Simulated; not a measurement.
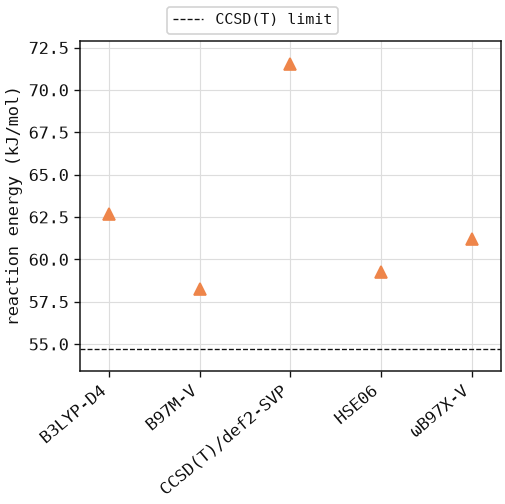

Electronic reaction energy of BNH₃Cl (NBCl) + HBr (Br) → BHBrCl (ClBBr) + NH₃ (N) (SMILES in brackets) at several levels (functionals in def2-TZVPP unless a basis is named), isolated molecules at PBE0-D4 triple-zeta geometries, minima by their frequencies, no zero-point or thermal terms. The line is frozen-core CCSD(T) at the basis limit (MP2 extrapolated from triple and quadruple zeta, plus CCSD(T) less MP2 in a smaller set). No dispersion term is added to HSE06. The distance of CCSD(T)/def2-SVP to the limit includes basis error.

**Which level comes closest to the line (CCSD(T) limit), and which misses most?**

Closest B97M-V (58.3 kJ/mol), against 54.7 kJ/mol; farthest CCSD(T)/def2-SVP (71.5 kJ/mol).

**Give the values.**

```tsv
level	kJ/mol	less CCSD(T) limit
B3LYP-D4	62.7	8.0
B97M-V	58.3	3.5
CCSD(T)/def2-SVP	71.5	16.8
HSE06	59.2	4.5
ωB97X-V	61.2	6.5
CCSD(T) limit	54.7	0.0
```

Note: no scalar relativity up to krypton; outer-core shells are correlated without core-valence functions, which makes the correlated values less sure.
